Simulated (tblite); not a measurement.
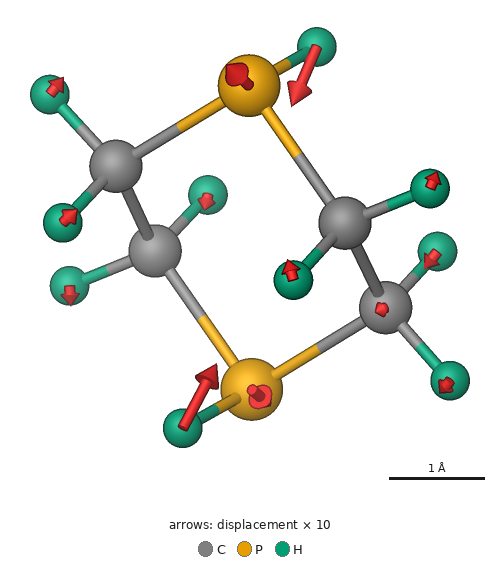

This is a relaxation of C$_{4}$H$_{10}$P$_{2}$. The starting structure is drawn; red arrows show the displacements, 10 times their true length. The two geometries are superimposed by the best rigid fit.

A ball-and-stick model, seen at a tilt.

Theory: GFN2-xTB geometry optimisation, gas phase in tblite. 

> Atoms of which element are displaced furthest, and by how much?

Hydrogen: up to 0.083 Å, against 0.051 Å for phosphorus.

> What happened in the run?

The energy falls by 2.36 kcal/mol in 21 geometry steps. The largest move after the best rigid fit is that of an H atom, 0.083 Å. By element the largest moves are H 0.083 Å, P 0.051 Å, C 0.015 Å. Among the contacts that change: C–P 1.830 → 1.859 Å, H–P 1.429 → 1.403 Å, C–H 1.106 → 1.096 Å, C–C 1.531 → 1.523 Å. Among the angles between lasting bonds that change: C–P–H 99.2° → 95.2°, C–P–H 98.4° → 95.2°, C–C–P 113.8° → 116.1°.
